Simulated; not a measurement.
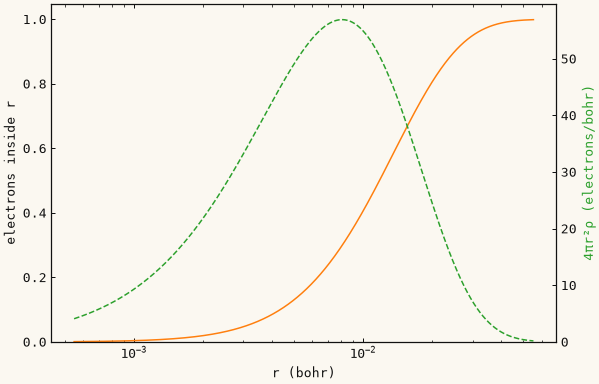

U⁹¹⁺ (Z = 92, 1 electron); electrons: 1s1. Level of theory: Dirac Kohn-Sham, PBE, spin-unpolarised, spherical densities, finite nucleus. Computed with the in-house radial solver.

```
Z 92
configuration 1s1
relativity Dirac
functional pbe,pbe
spin unpolarised
j_filling energy
nucleus finite rms 5.8571 fm
c 137.035999084
```

The plot shows the number of electrons inside radius r (solid) and the radial density 4πr²ρ (dashed).

Question: Read the plot.

Answer: The count levels off at 1 electrons. Half of them lie within 0.0118 bohr, 90 % within 0.0250 bohr and 99 % within 0.0410 bohr. The radial density has a single maximum, so no shell boundary shows.

Cost: the run behind this took 0.02 s (wall time) on one thread (processor not recorded).
